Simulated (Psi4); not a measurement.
Molecule: C₂F₄O, SMILES O=C(F)C(F)(F)F.

```xyz
7

O      1.0620    -1.3958     0.6980
C      0.0863    -0.7968     0.4343
F     -1.1353    -1.1995     0.7421
C      0.0172     0.5532    -0.3072
F     -0.6965     0.4181    -1.4184
F     -0.5658     1.4602     0.4672
F      1.2310     0.9617    -0.6171
```

Unscaled harmonic wavenumbers and double-harmonic intensities, ωB97X-D/def2-SVP (dispersion in the functional's name) with Psi4, at a geometry relaxed at this level, isolated molecule. Lorentzian lines of 8 cm⁻¹ full width. Close modes add up in the curve.

**Which lines are the most intense, and is the structure a minimum?**

The most intense lines lie at 1318.9 cm⁻¹ (346.8 km/mol), 1263.9 cm⁻¹ (304.1 km/mol) and 1163.5 cm⁻¹ (298.5 km/mol). It has no imaginary mode, so it is a minimum at this level, though its softest mode (39.0 cm⁻¹) is uncertain.

| cm⁻¹ | km/mol |
| --- | --- |
| 39.0 | 0.6 |
| 230.0 | 4.0 |
| 240.9 | 6.4 |
| 393.2 | 0.1 |
| 435.2 | 2.1 |
| 529.6 | 9.2 |
| 604.8 | 1.7 |
| 713.0 | 50.9 |
| 780.6 | 17.1 |
| 835.7 | 5.8 |
| 1163.5 | 298.5 |
| 1263.9 | 304.1 |
| 1318.9 | 346.8 |
| 1399.7 | 89.4 |
| 2028.8 | 236.5 |

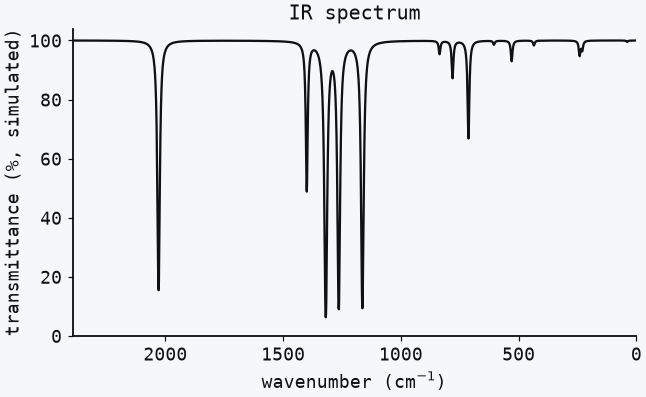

Note: double-zeta basis.

Run time: the Psi4 run behind this (7 atoms in its input) took 5.2 min of wall time on one thread of Intel Xeon Platinum 8488C (Sapphire Rapids). Command: `psi4 -n 1 input.inp input.out`. The host was shared with other jobs.
